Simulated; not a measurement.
**Cs$_{2}$HgSe$_{2}$: molecular dynamics**

Cs$_{2}$HgSe$_{2}$ (P1, 10 atoms in the cell), computed with DFT with PBE, PAW plane waves, no spin polarisation.

The structure is a deliberately distorted cell. Figures and captions count atoms from 1; the log counts them from 0 in places.

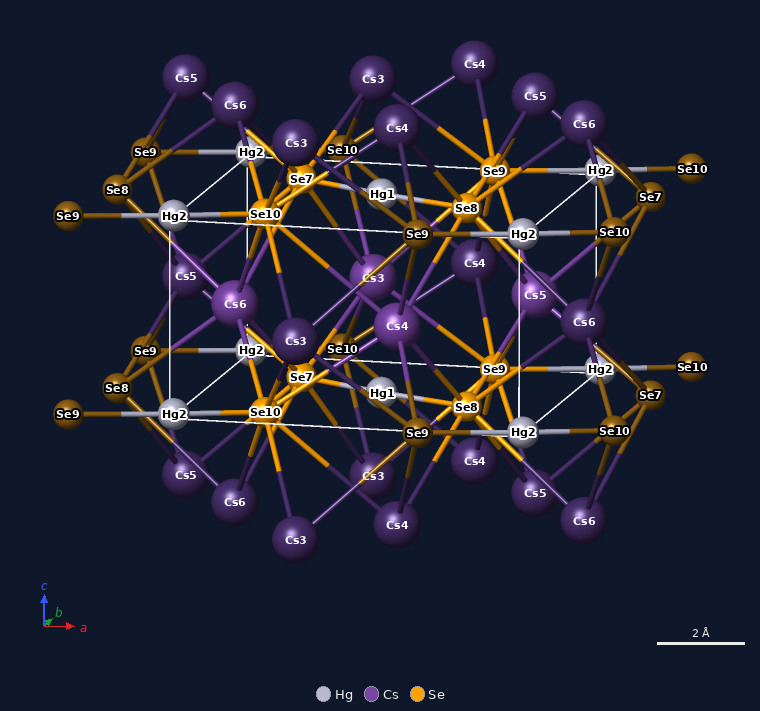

Fig. 1: The input geometry (ball-and-stick view of the cell of the calculation, seen slightly off an axis; neighbours outside the cell are drawn fainter; atoms are numbered from 1 in the order of the input).

Input:
```yaml
crystal:
  lattice:
    - [8.196495, 0.091632, -0.120794]
    - [0.115649, 10.169533, 0.012374]
    - [-0.069528, 0.005643, 4.649143]
  atoms:
    - { symbol: Hg, position: [0.492576, 0.513701, 0.010992] }
    - { symbol: Hg, position: [0.010122, 0.004797, 0.02168] }
    - { symbol: Cs, position: [0.396469, 0.838419, 0.478206] }
    - { symbol: Cs, position: [0.613635, 0.17105, 0.467237] }
    - { symbol: Cs, position: [0.895805, 0.677575, 0.490074] }
    - { symbol: Cs, position: [0.110014, 0.344705, 0.477845] }
    - { symbol: Se, position: [0.243123, 0.606498, 0.037262] }
    - { symbol: Se, position: [0.756586, 0.422685, 0.995167] }
    - { symbol: Se, position: [0.729634, 0.909479, 0.024143] }
    - { symbol: Se, position: [0.250458, 0.099651, 0.023067] }
kpoints:
  mp_grid: { grid: [2, 2, 3] }
magnetization:
  spin_polarized: false
scf:
  occupations: { method: cold, width: 0.15 }
hamiltonian:
  pseudopotentials: { kind: paw }
  xc: pbe
basis:
  ecutwfc: 420
md:
  timestep: 0.5
  n_steps: 20
  ensemble: npt_langevin
  temperature: 100.0
  initial_velocities: maxwell_boltzmann
  seed: 647715
  pressure: 10.0
```

Machine: 2 threads of Arm Neoverse V2, 24 GiB of memory available, shared host.

Launched with:
```bash
dft run input.yaml --threads 2 --pin off --max-ram 2560MiB --backend cpu --events-out ev --progress --plain --runs-dir out
```

What the program printed:
```
Warning: md: disabling space-group detection — thermal motion breaks the input geometry's symmetry, so no spatial operation reduces the k-mesh or symmetrises the density; time reversal is kept, so that k and −k are solved as one point where they differ and the mesh holds both, and exact exchange and, on two spinor components, a DFT+U term hold to it where the run has them: on two components no moment then forms, and a state that bears one, which a typed moment (crystal.atoms[].spin; refused beside efield: under a hybrid functional) reaches, can lie lower, under hf by electronvolts; crystal.symmetry.detect: false (a key that needs symmetry detection or time reversal refuses this as the deck is read) with time_reversal: false beside it drops time reversal too
Engine: dft, aarch64-unknown-linux-gnu
Pseudopotentials: kind: paw
Pseudopotential: Hg, paw, valence charge 20, recommended cutoff 420 eV (normal), Hg.paw
Pseudopotential: Cs, paw, valence charge 9, recommended cutoff 420 eV (normal), Cs.paw
Pseudopotential: Se, paw, valence charge 16, recommended cutoff 420 eV (normal), Se.paw
Functional definition: PBE
  parameter kappa = 0.804
  parameter beta = 0.06672455060314922
  exchange = pbe_x(kappa = kappa, mu = beta*pi^2/3)
  correlation = pbe_c(beta = beta)
Crystal: 10 atoms, lattice volume = 387.392 Å³
Basis set: ecut = 420 eV (smoothed over ±3.0 %; plane waves to 437.0 eV, density to 1747.9 eV), 8007 PW (Γ), exchange–correlation on 120×144×64 points (8 copies of the dense FFT grid, shifted against one another)
Bands: 84, of which v1, the nominal top of the filled ones, is band 70 counted from 1 (69 counted from 0)
Symmetry: 1 space group operations
k-points: 8 of 12 (time reversal used)
Non-local potential: Hg, projectors of the file, l = 0: 3, l = 1: 2, l = 2: 2, l = 3: 1
Non-local potential: Cs, projectors of the file, l = 0: 3, l = 1: 2, l = 2: 2, l = 3: 2
Non-local potential: Se, projectors of the file, l = 0: 2, l = 1: 2, l = 2: 3, l = 3: 1
PAW form: soft (Blöchl's): semilocal exchange-correlation on the pseudo side does not see the compensation charge
PAW one-centre angular grid: Hg, 590 points (default); XC on 64 Gauss nodes
PAW one-centre angular grid: Cs, 194 points (default); XC on 64 Gauss nodes
PAW one-centre angular grid: Se, 590 points (default); XC on 64 Gauss nodes
Initial density: superposition of atomic densities (neutral atoms: chi_scale 0, normalization atom), corrected by the library's trained network
Initial wavefunctions: pseudopotential atomic-orbital guess
Functional: x = pbe(κ = 0.804, μ = 0.2195149727645171), c = pbe(β = 0.06672455060314922)
SCF iter   1: F=—  HF=-72194.030232 eV  |F-HF|=—  |Δ(HF+E_count)|=         —  Δρ=8.05e-4  dr2=2.76e-3  ethr=1.77e-3  ⟨swp⟩=8.9  Hψ=3026  notcnv=0
preconditioner: auto → Resta (q_TF=auto, 2.303 Å⁻¹)  ε∞=3.5  [insulator: Δε(μ)=2.066 eV  Ē_g=10.410 eV  σ=0.150 eV  W_gap=1.00  n_scr=78 (ndim 8)  ℏωp=16.4 eV  f_vac=0.102  D(μ)=0.00/eV (n_scr^D=0)  ε∞_Penn≈3.5]
SCF iter   2: F=—  HF=-72194.032692 eV  |F-HF|=—  |Δ(HF+E_count)|=   2.46e-3  S|Δr|=    0.00e0  Δρ=5.25e-4  dr2=1.41e-3  ethr=1.97e-6  ⟨swp⟩=2.6  Hψ=1347  notcnv=0
SCF iter   3: F=—  HF=-72194.033062 eV  |F-HF|=—  |Δ(HF+E_count)|=   3.70e-4  S|Δr|=    0.00e0  Δρ=2.18e-4  dr2=1.80e-4  ethr=1.01e-6  ⟨swp⟩=2.5  Hψ=895  notcnv=0
SCF iter   4: F=—  HF=-72194.033242 eV  |F-HF|=—  |Δ(HF+E_count)|=   1.80e-4  S|Δr|=    0.00e0  Δρ=7.80e-5  dr2=3.73e-5  ethr=1.28e-7  ⟨swp⟩=2.0  Hψ=1095  notcnv=0
SCF iter   5: F=—  HF=-72194.033257 eV  |F-HF|=—  |Δ(HF+E_count)|=   1.48e-5  S|Δr|=    0.00e0  Δρ=3.99e-5  dr2=1.37e-5  ethr=2.66e-8  ⟨swp⟩=2.0  Hψ=1095  notcnv=0
SCF iter   6: F=—  HF=-72194.033250 eV  |F-HF|=—  |Δ(HF+E_count)|=   7.04e-6  S|Δr|=    0.00e0  Δρ=1.54e-5  dr2=2.52e-6  ethr=9.77e-9  ⟨swp⟩=2.0  Hψ=774  notcnv=0
SCF iter   7: F=—  HF=-72194.033358 eV  |F-HF|=—  |Δ(HF+E_count)|=   1.08e-4  S|Δr|=    0.00e0  Δρ=6.03e-6  dr2=3.55e-7  ethr=1.80e-9  ⟨swp⟩=2.0  Hψ=1007  notcnv=0
SCF iter   8: F=—  HF=-72194.033358 eV  |F-HF|=—  |Δ(HF+E_count)|=   4.93e-8  S|Δr|=    0.00e0  Δρ=1.72e-6  dr2=3.29e-8  ethr=2.54e-10  ⟨swp⟩=2.0  Hψ=1095  notcnv=0
SCF iter   9: F=-72194.033358 eV  HF=-72194.033358 eV  |F-HF|=1.22e-9  |Δ(HF+E_count)|=   1.44e-9  S|Δr|=    0.00e0  Δρ=7.54e-7  dr2=4.23e-9  ethr=7.14e-12  ⟨swp⟩=5.0  Hψ=2415  notcnv=0
SCF 1 converged in 9 iterations: F = -72194.033358 eV  dr2 = 4.23e-9
  greatest PAW one-centre occupation: 1.000 electrons in one spin orbital (limit 2), on the Hg atom at site 0 (counted from 0), in its partial waves of l = 0
md step     0: t =     0.00 fs  T =    90.0 K  F+E_penalty+E_count = -72194.03335805 eV  E_kin = 0.116334 eV  conserved = -72169.78929003 eV  P_inst = 4.4971 GPa  V = 387.3917 Å³  selection 1  (9 SCF iters)
Crystal: 10 atoms, lattice volume = 387.300 Å³
Basis set: ecut = 420 eV (smoothed over ±3.0 %; plane waves to 437.0 eV, density to 1747.9 eV), 8005 PW (Γ), exchange–correlation on 120×144×64 points (8 copies of the dense FFT grid, shifted against one another)
Initial density: handed on by an earlier stage of this run
Initial wavefunctions: those handed on with the density
iter 1 solved again at ethr=1.54e-8 eV; its pass at ethr=3.10e-3 eV (dr2=2.16e-5 eV) is discarded
SCF iter   1: F=—  HF=-72194.034121 eV  |F-HF|=—  |Δ(HF+E_count)|=         —  Δρ=5.69e-5  dr2=1.35e-5  ethr=1.54e-8  ⟨swp⟩=3.1  Hψ=3214  notcnv=0
preconditioner: auto → Resta (q_TF=auto, 2.303 Å⁻¹)  ε∞=3.5  [insulator: Δε(μ)=2.083 eV  Ē_g=10.409 eV  σ=0.150 eV  W_gap=1.00  n_scr=78 (ndim 8)  ℏωp=16.4 eV  f_vac=0.100  D(μ)=-0.00/eV (n_scr^D=0)  ε∞_Penn≈3.5]
SCF iter   2: F=—  HF=-72194.034135 eV  |F-HF|=—  |Δ(HF+E_count)|=   1.33e-5  S|Δr|=    0.00e0  Δρ=2.53e-5  dr2=1.92e-6  ethr=9.62e-9  ⟨swp⟩=2.4  Hψ=918  notcnv=0
SCF iter   3: F=—  HF=-72194.034230 eV  |F-HF|=—  |Δ(HF+E_count)|=   9.53e-5  S|Δr|=    0.00e0  Δρ=5.94e-6  dr2=1.66e-7  ethr=1.37e-9  ⟨swp⟩=2.0  Hψ=1168  notcnv=0
SCF iter   4: F=—  HF=-72194.034230 eV  |F-HF|=—  |Δ(HF+E_count)|=   8.29e-9  S|Δr|=    0.00e0  Δρ=2.16e-6  dr2=2.75e-8  ethr=1.19e-10  ⟨swp⟩=2.2  Hψ=1082  notcnv=0
SCF iter   5: F=-72194.034230 eV  HF=-72194.034230 eV  |F-HF|=6.69e-10  |Δ(HF+E_count)|=   2.33e-9  S|Δr|=    0.00e0  Δρ=6.59e-7  dr2=2.37e-9  ethr=7.14e-12  ⟨swp⟩=4.6  Hψ=2416  notcnv=0
SCF 2 converged in 5 iterations: F = -72194.034230 eV  dr2 = 2.37e-9
md step     1: t =     0.50 fs  T =    87.3 K  F+E_penalty+E_count = -72194.03422984 eV  E_kin = 0.112885 eV  conserved = -72169.78929141 eV  P_inst = 4.5009 GPa  V = 387.2996 Å³  selection 1  (5 SCF iters)
[... from here on the SCF iterations and repeated set-up lines of each step are left out, up to the last step ...]
SCF 3 converged in 5 iterations: F = -72194.031143 eV  dr2 = 5.87e-9
md step     2: t =     1.00 fs  T =    90.5 K  F+E_penalty+E_count = -72194.03114304 eV  E_kin = 0.116963 eV  conserved = -72169.78929946 eV  P_inst = 4.5227 GPa  V = 387.0183 Å³  selection 1  (5 SCF iters)
SCF 4 converged in 6 iterations: F = -72194.023781 eV  dr2 = 1.64e-9
md step     3: t =     1.50 fs  T =   100.2 K  F+E_penalty+E_count = -72194.02378111 eV  E_kin = 0.129551 eV  conserved = -72169.78931510 eV  P_inst = 4.5641 GPa  V = 386.5388 Å³  selection 1  (6 SCF iters)
SCF 5 converged in 6 iterations: F = -72194.012344 eV  dr2 = 2.43e-9
md step     4: t =     2.00 fs  T =   105.3 K  F+E_penalty+E_count = -72194.01234366 eV  E_kin = 0.136165 eV  conserved = -72169.78933196 eV  P_inst = 4.6202 GPa  V = 385.8709 Å³  selection 1  (6 SCF iters)
SCF 6 converged in 3 iterations: F = -72193.996871 eV  dr2 = 1.51e-9
md step     5: t =     2.50 fs  T =   114.3 K  F+E_penalty+E_count = -72193.99687124 eV  E_kin = 0.147800 eV  conserved = -72169.78935446 eV  P_inst = 4.6931 GPa  V = 385.0244 Å³  selection 1  (3 SCF iters)
SCF 7 converged in 3 iterations: F = -72193.977589 eV  dr2 = 8.03e-10
md step     6: t =     3.00 fs  T =   114.5 K  F+E_penalty+E_count = -72193.97758913 eV  E_kin = 0.148027 eV  conserved = -72169.78937138 eV  P_inst = 4.7768 GPa  V = 384.0247 Å³  selection 1  (3 SCF iters)
SCF 8 converged in 3 iterations: F = -72193.954307 eV  dr2 = 1.08e-9
md step     7: t =     3.50 fs  T =   124.1 K  F+E_penalty+E_count = -72193.95430746 eV  E_kin = 0.160413 eV  conserved = -72169.78940422 eV  P_inst = 4.8784 GPa  V = 382.8710 Å³  selection 1  (3 SCF iters)
SCF 9 converged in 3 iterations: F = -72193.926293 eV  dr2 = 1.08e-9
md step     8: t =     4.00 fs  T =   140.0 K  F+E_penalty+E_count = -72193.92629329 eV  E_kin = 0.180971 eV  conserved = -72169.78943745 eV  P_inst = 4.9992 GPa  V = 381.5449 Å³  selection 1  (3 SCF iters)
SCF 10 converged in 3 iterations: F = -72193.893992 eV  dr2 = 1.42e-9
md step     9: t =     4.50 fs  T =   147.0 K  F+E_penalty+E_count = -72193.89399154 eV  E_kin = 0.189992 eV  conserved = -72169.78946696 eV  P_inst = 5.1317 GPa  V = 380.0700 Å³  selection 1  (3 SCF iters)
SCF 11 converged in 7 iterations: F = -72193.857649 eV  dr2 = 8.40e-10
md step    10: t =     5.00 fs  T =   159.4 K  F+E_penalty+E_count = -72193.85764889 eV  E_kin = 0.206024 eV  conserved = -72169.78950350 eV  P_inst = 5.2808 GPa  V = 378.4553 Å³  selection 1  (7 SCF iters)
SCF 12 converged in 3 iterations: F = -72193.817291 eV  dr2 = 1.78e-9
md step    11: t =     5.50 fs  T =   174.8 K  F+E_penalty+E_count = -72193.81729127 eV  E_kin = 0.225941 eV  conserved = -72169.78953765 eV  P_inst = 5.4454 GPa  V = 376.7104 Å³  selection 1  (3 SCF iters)
SCF 13 converged in 2 iterations: F = -72193.772048 eV  dr2 = 9.18e-9
md step    12: t =     6.00 fs  T =   196.0 K  F+E_penalty+E_count = -72193.77204759 eV  E_kin = 0.253287 eV  conserved = -72169.78959094 eV  P_inst = 5.6291 GPa  V = 374.8228 Å³  selection 1  (2 SCF iters)
SCF 14 converged in 3 iterations: F = -72193.721873 eV  dr2 = 1.84e-9
md step    13: t =     6.50 fs  T =   217.5 K  F+E_penalty+E_count = -72193.72187339 eV  E_kin = 0.281175 eV  conserved = -72169.78962825 eV  P_inst = 5.8298 GPa  V = 372.8014 Å³  selection 1  (3 SCF iters)
SCF 15 converged in 3 iterations: F = -72193.665902 eV  dr2 = 1.44e-9
md step    14: t =     7.00 fs  T =   233.6 K  F+E_penalty+E_count = -72193.66590165 eV  E_kin = 0.301977 eV  conserved = -72169.78969688 eV  P_inst = 6.0474 GPa  V = 370.6385 Å³  selection 1  (3 SCF iters)
SCF 16 converged in 3 iterations: F = -72193.603653 eV  dr2 = 1.28e-9
md step    15: t =     7.50 fs  T =   260.2 K  F+E_penalty+E_count = -72193.60365345 eV  E_kin = 0.336373 eV  conserved = -72169.78973862 eV  P_inst = 6.2884 GPa  V = 368.3392 Å³  selection 1  (3 SCF iters)
SCF 17 converged in 3 iterations: F = -72193.536860 eV  dr2 = 1.00e-9
md step    16: t =     8.00 fs  T =   275.7 K  F+E_penalty+E_count = -72193.53685963 eV  E_kin = 0.356352 eV  conserved = -72169.78976710 eV  P_inst = 6.5387 GPa  V = 365.9661 Å³  selection 1  (3 SCF iters)
SCF 18 converged in 3 iterations: F = -72193.465199 eV  dr2 = 1.98e-9
md step    17: t =     8.50 fs  T =   298.0 K  F+E_penalty+E_count = -72193.46519855 eV  E_kin = 0.385152 eV  conserved = -72169.78981238 eV  P_inst = 6.8060 GPa  V = 363.5225 Å³  selection 1  (3 SCF iters)
SCF 19 converged in 3 iterations: F = -72193.387836 eV  dr2 = 1.53e-9
md step    18: t =     9.00 fs  T =   313.9 K  F+E_penalty+E_count = -72193.38783555 eV  E_kin = 0.405718 eV  conserved = -72169.78985798 eV  P_inst = 7.0876 GPa  V = 360.9979 Å³  selection 1  (3 SCF iters)
SCF 20 converged in 3 iterations: F = -72193.304018 eV  dr2 = 1.62e-9
md step    19: t =     9.50 fs  T =   328.3 K  F+E_penalty+E_count = -72193.30401829 eV  E_kin = 0.424299 eV  conserved = -72169.78990871 eV  P_inst = 7.3870 GPa  V = 358.3921 Å³  selection 1  (3 SCF iters)
Crystal: 10 atoms, lattice volume = 355.724 Å³
Basis set: ecut = 420 eV (smoothed over ±3.0 %; plane waves to 437.0 eV, density to 1747.9 eV), 7395 PW (Γ), exchange–correlation on 120×144×64 points (8 copies of the dense FFT grid, shifted against one another)
iter 1 solved again at ethr=7.17e-7 eV; its pass at ethr=3.10e-3 eV (dr2=1.00e-3 eV) is discarded
SCF iter   1: F=—  HF=-72193.214665 eV  |F-HF|=—  |Δ(HF+E_count)|=         —  Δρ=3.28e-4  dr2=1.15e-3  ethr=7.17e-7  ⟨swp⟩=3.0  Hψ=3249  notcnv=0
preconditioner: auto → Resta (q_TF=auto, 2.336 Å⁻¹)  ε∞=3.6  [insulator: Δε(μ)=2.292 eV  Ē_g=10.591 eV  σ=0.150 eV  W_gap=1.00  n_scr=72 (ndim 8)  ℏωp=17.2 eV  f_vac=0.071  D(μ)=-0.00/eV (n_scr^D=0)  ε∞_Penn≈3.6]
SCF iter   2: F=—  HF=-72193.214383 eV  |F-HF|=—  |Δ(HF+E_count)|=   2.82e-4  S|Δr|=    0.00e0  Δρ=1.54e-4  dr2=2.08e-4  ethr=7.17e-7  ⟨swp⟩=2.0  Hψ=848  notcnv=0
SCF iter   3: F=—  HF=-72193.214307 eV  |F-HF|=—  |Δ(HF+E_count)|=   7.57e-5  S|Δr|=    0.00e0  Δρ=4.33e-5  dr2=1.90e-5  ethr=1.49e-7  ⟨swp⟩=2.0  Hψ=768  notcnv=0
SCF iter   4: F=—  HF=-72193.214302 eV  |F-HF|=—  |Δ(HF+E_count)|=   5.38e-6  S|Δr|=    0.00e0  Δρ=1.72e-5  dr2=1.66e-6  ethr=1.36e-8  ⟨swp⟩=2.5  Hψ=1055  notcnv=0
SCF iter   5: F=—  HF=-72193.214393 eV  |F-HF|=—  |Δ(HF+E_count)|=   9.11e-5  S|Δr|=    0.00e0  Δρ=4.55e-6  dr2=9.90e-8  ethr=1.19e-9  ⟨swp⟩=2.0  Hψ=1149  notcnv=0
SCF iter   6: F=—  HF=-72193.214393 eV  |F-HF|=—  |Δ(HF+E_count)|=   1.57e-8  S|Δr|=    0.00e0  Δρ=2.42e-6  dr2=3.05e-8  ethr=7.14e-12  ⟨swp⟩=5.0  Hψ=2864  notcnv=0
SCF iter   7: F=-72193.214393 eV  HF=-72193.214393 eV  |F-HF|=3.96e-9  |Δ(HF+E_count)|=   1.46e-8  S|Δr|=    0.00e0  Δρ=7.24e-7  dr2=2.31e-9  ethr=7.14e-12  ⟨swp⟩=5.0  Hψ=2457  notcnv=0
SCF 21 converged in 7 iterations: F = -72193.214393 eV  dr2 = 2.31e-9
md step    20: t =    10.00 fs  T =   360.6 K  F+E_penalty+E_count = -72193.21439321 eV  E_kin = 0.466131 eV  conserved = -72169.78993791 eV  P_inst = 7.7096 GPa  V = 355.7243 Å³  selection 1  (7 SCF iters)
Basis set: ecut = 420 eV, 6973 PW (Γ), exchange–correlation on 108×144×64 points (8 copies of the dense FFT grid, shifted against one another)
Initial wavefunctions: pseudopotential atomic-orbital guess (no wavefunctions were taken with the density)
iter 1 solved again at ethr=9.68e-7 eV; its pass at ethr=3.10e-3 eV (dr2=1.36e-3 eV) is discarded
SCF iter   1: F=—  HF=-72193.214279 eV  |F-HF|=—  |Δ(HF+E_count)|=         —  Δρ=1.82e-6  dr2=5.53e-9  ethr=9.68e-7  ⟨swp⟩=3.0  Hψ=4471  notcnv=0
eigensolver tolerance schedule: the retry pair's looser diagonalisation over-reported the residual by 244979.70 of it (diagonalisation noise at an unbounded share of the residual, at the tolerance the schedule requests for it); recorded, not acted on — ethr = c·dr2/N_el stays at c = 1.0e-1
preconditioner: auto → Resta (q_TF=auto, 2.336 Å⁻¹)  ε∞=3.6  [insulator: Δε(μ)=2.293 eV  Ē_g=10.598 eV  σ=0.150 eV  W_gap=1.00  n_scr=72 (ndim 8)  ℏωp=17.2 eV  f_vac=0.071  D(μ)=0.00/eV (n_scr^D=0)  ε∞_Penn≈3.6]
SCF iter   2: F=—  HF=-72193.214398 eV  |F-HF|=—  |Δ(HF+E_count)|=   1.19e-4  S|Δr|=    0.00e0  Δρ=1.04e-6  dr2=2.59e-9  ethr=3.95e-12  ⟨swp⟩=6.0  Hψ=2940  notcnv=0
SCF iter   3: F=-72193.214398 eV  HF=-72193.214398 eV  |F-HF|=1.35e-9  |Δ(HF+E_count)|=   2.37e-9  S|Δr|=    0.00e0  Δρ=5.18e-7  dr2=6.88e-10  ethr=1.85e-12  ⟨swp⟩=2.0  Hψ=2160  notcnv=0
SCF 22 converged in 3 iterations: F = -72193.214398 eV  dr2 = 6.88e-10
SCF converged after 3 iterations
Stability not checked: this state was not tested for a lower state beside it, because cold or Methfessel-Paxton smearing, or corrected tetrahedra, fill the levels in a way that the test cannot read (fill_not_monotonic; see scf.lower_state_search)
Free energy (F): -72193.214398 eV
Harris-Foulkes:  -72193.214398 eV  (|F-HF|=1.35e-9)
Internal energy: -72193.214398 eV  (E = F + TS)
E sigma→0 (E₀):  -72193.214398 eV
Fermi energy:    7.824274 eV
Step filling:    the computed levels leave a gap of 2.2932 eV = 15.3 smearing widths at the electron count; against every level under it full and every level over it empty, smearing changes F+E_penalty+E_count by +9.53e-29 meV and its σ→0 estimate by -2.02e-25 meV
--- Per-component energies (eV) ---
  E_band       = -2773.536332
  E_kinetic    = 2273.754654
  E_local      = -21014.700966  (includes V_loc(G=0)·N_el)
  E_nonlocal   = -2122.293426
  E_hartree    = 9806.832886
  E_xc         = -1566.856157
  E_vxc        = -1438.863781  (∫ρ·V_xc dr)
  E_paw        = -47798.269068  (= ΣΔE_a)
  E_vpaw       = -85.097683  (= ΣTr[D̂ρ^β])
  E_aug_tail   = -0.000522  (compensation charges beyond the density's cutoff)
  E_ewald      = -11771.681799
  E_smearing   = 0.000000  (= −TS)
  E_closure    = 0.000000  (closes the sum)
  Σ components = -72193.214398   (vs F -72193.214398, Δ=0.00e0)
--- Forces (eV/Å), atoms counted from 1 ---
  atom   1  Hg     1.55554515    -0.75406346    -0.19996350
  atom   2  Hg    -3.71079123    -1.70753221    -0.02829515
  atom   3  Cs     0.17756485     0.16527596     0.52311731
  atom   4  Cs    -0.10158750     0.16107353     0.31698795
  atom   5  Cs     0.04655461     0.01504043     0.29995158
  atom   6  Cs    -0.13796724     0.02189907     0.30644438
  atom   7  Se    -4.23694697     1.56681051    -0.15522625
  atom   8  Se     2.65612794    -1.21011979    -0.29237024
  atom   9  Se    -0.23732254    -0.08571531    -0.36979305
  atom  10  Se     3.98882071     1.82732822    -0.40085526
  max |Σ_I F_I| component: 3.04e-6 eV/Å
--- Stress (GPa, compression-positive) ---
       12.736814      -1.021582      -0.302058
       -1.021582       6.198805       0.274491
       -0.302058       0.274491       3.773347
  P = ⅓ Tr σ = 7.5697 GPa (75.697 kbar)
--- MD trajectory: 20 steps, t = 0.0 → 10.0 fs ---
  final state: T = 360.6 K   F+E_penalty+E_count = -72193.21439321 eV   E_kin = 0.466131 eV
  conserved energy: peak-to-peak 6.479e-4 eV (6.479e-5 eV/atom) over 10.0 fs
  cell: V = 355.7243 Å³ at the end; means of 21 rows, the approach among them: V = 375.9059 Å³, P_inst = 5.5826 GPa
  mean static stress (GPa): xx 9.5607  yy 4.4455  zz 2.5326  yz 0.2327  xz -0.2491  xy -0.7820
  the result is of one more SCF, on plane waves selected at the last cell: its energy does not rank with the rows'
```

Key numbers:

- outcome: finished
- mean temperature over the second half: 256 K
- trajectory: 20 steps, 10 fs
- ensemble: npt_langevin
- temperature in the input: 100.0 K
- time step: 0.5 fs
- space group of the start (tolerance 0.01 Å): P1 (1)
- electrons treated: 140
- potential energy (free energy of the electrons) (last step): −72193.2144 eV
- Fermi energy (last step): 7.824 eV
- pressure (without the kinetic term) (last step): 7.57 GPa
- largest force (length of the vector) (last step): 4.520 eV/Å
- wall time: 2.4 min (CPU time 4.8 min)
- peak memory: 0.94 GiB

Remarks:

Spin–orbit coupling is left out, which matters for Hg. So short a trajectory is not equilibrated. The logged temperature at the start can lie below the typed one, since it is counted over all degrees of freedom.
